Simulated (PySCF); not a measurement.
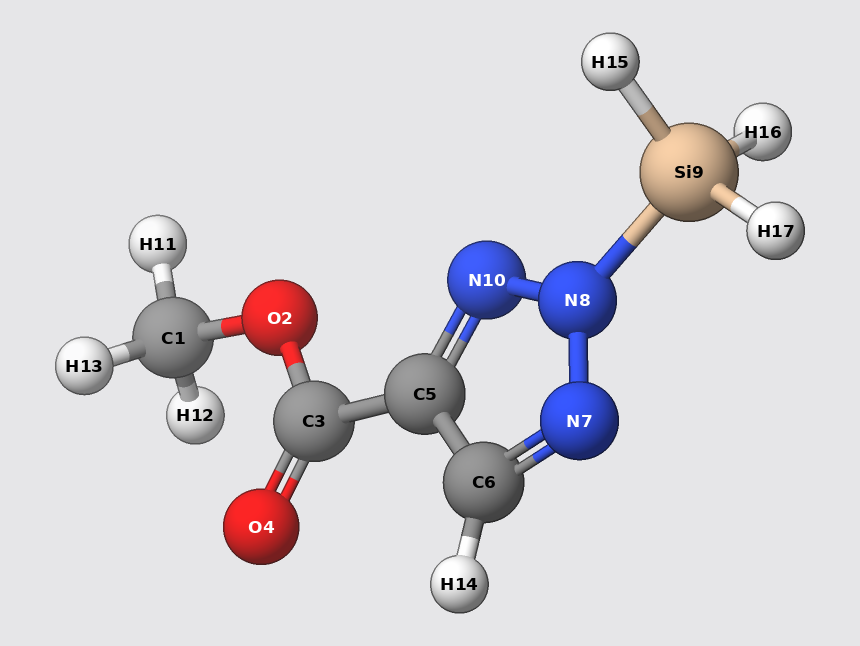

The computed structure is the end point of a PBE0-D3(BJ)/def2-SVP optimisation. No frequency run is at hand to confirm it as a minimum. Electric field gradients from the ground-state density, PBE0/pcSseg-1 in chloroform (IEF-PCM) (PySCF 2.14.0), non-relativistic apart from any core potentials.

Give the largest field-gradient component, the quadrupole coupling constant and the asymmetry for 17O at O2 (Q = −25.6 mb), 17O at O4 (Q = −25.6 mb), 14N at N7 (Q = 20.44 mb), 14N at N8 (Q = 20.44 mb), 14N at N10 (Q = 20.44 mb), 2H at H11 (Q = 2.86 mb), 2H at H12 (Q = 2.86 mb).

| atom | V_zz (a.u.) | e²qQ/h (MHz) | η |
| --- | --- | --- | --- |
| O2 | 1.695 | −10.20 | 0.36 |
| O4 | −1.579 | 9.50 | 0.08 |
| N7 | −1.073 | −5.15 | 0.32 |
| N8 | 0.650 | 3.12 | 0.59 |
| N10 | −1.057 | −5.08 | 0.23 |
| H11 | 0.288 | 0.194 | 0.08 |
| H12 | 0.280 | 0.188 | 0.11 |

The PBE0/pcSseg-1 NMR shielding run behind this (17 atoms in its input) took 61 s of wall time on one thread of Arm Neoverse N1, with a peak memory of 1.1 GiB. The host was shared with other jobs.
